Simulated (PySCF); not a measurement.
**CH6N2Si2: NMR shielding calculation**

System: CH6N2Si2.
Method: GIAO PBE0/pcSseg-1 NMR shielding, non-relativistic, gas phase (PySCF 2.14.0).

The geometry comes from this level: GFN2-xTB. It belongs to a series of runs on one base structure; here: PBE0/pcSseg-1; aux def2-qzvpp-jkfit. Figures and captions count atoms from 1; the log counts them from 0 in places.

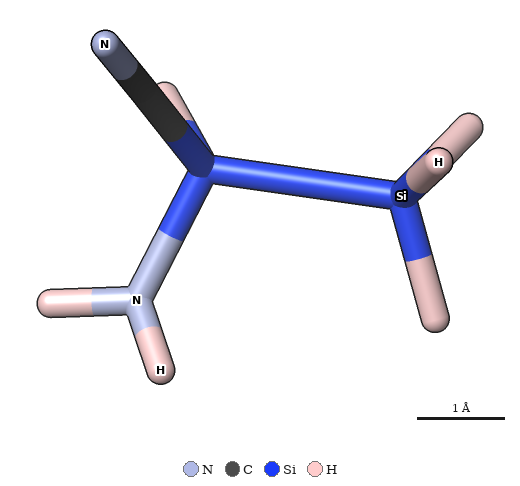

Fig. 1: The structure as given in the input (stick view, seen at a tilt). Bond lengths as drawn: C–N 1.15 Å, C–Si 1.88 Å, H–N 1.01 Å, H–Si 1.46 to 1.47 Å, N–Si 1.72 Å and Si–Si 2.31 Å.

## Summary

| quantity | value |
| --- | --- |
| outcome | converged |
| total energy | −729.753873 hartree |
| HOMO | −8.15 eV |
| LUMO | −1.11 eV |
| dipole moment | 3.64 D |
| isotropic shielding, N | −89.2 to 252.8 ppm |
| isotropic shielding, C | 59.1 ppm |
| isotropic shielding, Si | 412.1 to 462.4 ppm |
| isotropic shielding, H | 26.7 to 31.2 ppm |
| hardware | 1 CPU thread, shared host |
| wall time | 7.6 s |
| peak memory | 0.57 GiB |

Settings chosen away from the usual ones: PBE0/pcSseg-1; aux def2-qzvpp-jkfit.

## The input
```
{"job": {"kind": "nmr", "xc": "PBE0", "basis": "pcSseg-1", "pop": true, "scf": {"aux": "def2-qzvpp-jkfit"}}, "charge": 0, "multiplicity": 1}
N     -0.868821     2.940630    -0.759972
C     -0.690296     1.808820    -0.709693
Si    -0.390666    -0.043672    -0.565357
N     -1.586328    -0.790706     0.426410
Si     1.706477    -0.404846     0.328828
H     -0.695924    -0.511171    -1.923199
H     -1.507613    -0.760092     1.429717
H     -2.557284    -0.753852     0.159546
H      1.662643    -1.301741     1.488167
H      2.587355    -1.018991    -0.667211
H      2.345882     0.838290     0.766802
```

The first line tells a small driver script what to run in PySCF; the rest is the geometry in Å.

Launched with:
```bash
OMP_NUM_THREADS=1 python <driver script> task.json out
```

## Output
```
final grid: 89280 points
cycle   1  E = -729.6956683044  dE =  2.737e-01  |g| = 4.975e-01  |ddm| = 3.014e+00
cycle   2  E = -729.5748217917  dE =  1.208e-01  |g| = 8.905e-01  |ddm| = 9.524e-01
cycle   3  E = -729.7474373733  dE = -1.726e-01  |g| = 1.726e-01  |ddm| = 6.353e-01
cycle   4  E = -729.7533011272  dE = -5.864e-03  |g| = 5.078e-02  |ddm| = 1.202e-01
cycle   5  E = -729.7538342057  dE = -5.331e-04  |g| = 1.247e-02  |ddm| = 4.525e-02
cycle   6  E = -729.7538726082  dE = -3.840e-05  |g| = 1.659e-03  |ddm| = 1.263e-02
cycle   7  E = -729.7538733655  dE = -7.573e-07  |g| = 2.673e-04  |ddm| = 2.217e-03
cycle   8  E = -729.7538733849  dE = -1.943e-08  |g| = 6.988e-05  |ddm| = 4.042e-04
cycle   9  E = -729.7538733861  dE = -1.238e-09  |g| = 1.560e-05  |ddm| = 9.647e-05
cycle  10  E = -729.7538733862  dE = -5.821e-11  |g| = 2.952e-06  |ddm| = 2.053e-05
converged SCF energy = -729.7538733862

GIAO shielding tensors (ppm)
atom      isotropic    diamagn.    paramagn.     s11        s22        s33       span
  0 N      -89.157     338.051    -427.208   -279.392   -266.928    278.848    558.240
  1 C       59.107     263.982    -204.875    -58.430    -54.254    290.004    348.433
  2 Si     412.116     879.020    -466.904    368.082    392.898    475.367    107.285
  3 N      252.783     317.617     -64.834    227.660    250.425    280.264     52.604
  4 Si     462.374     880.233    -417.859    440.273    468.955    477.894     37.621
  5 H       26.713      28.323      -1.609     23.582     25.056     31.502      7.920
  6 H       31.188      31.772      -0.584     23.834     28.016     41.713     17.879
  7 H       30.948      29.601       1.346     23.282     26.695     42.866     19.584
  8 H       28.216      29.077      -0.860     24.787     26.411     33.451      8.664
  9 H       28.114      28.458      -0.344     24.868     25.688     33.785      8.918
 10 H       27.997      29.063      -1.067     24.605     26.203     33.183      8.579
```

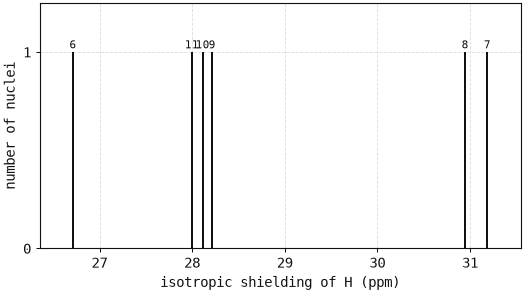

Fig. 2: Isotropic shieldings of the hydrogen nuclei in this fixed geometry, labelled by atom number; shielding grows to the right, so chemical shift grows to the left. The least shielded is H6 (26.7 ppm), the most shielded H7 (31.2 ppm).

Hardware: one thread of Arm Neoverse V2. The machine was shared with other jobs.
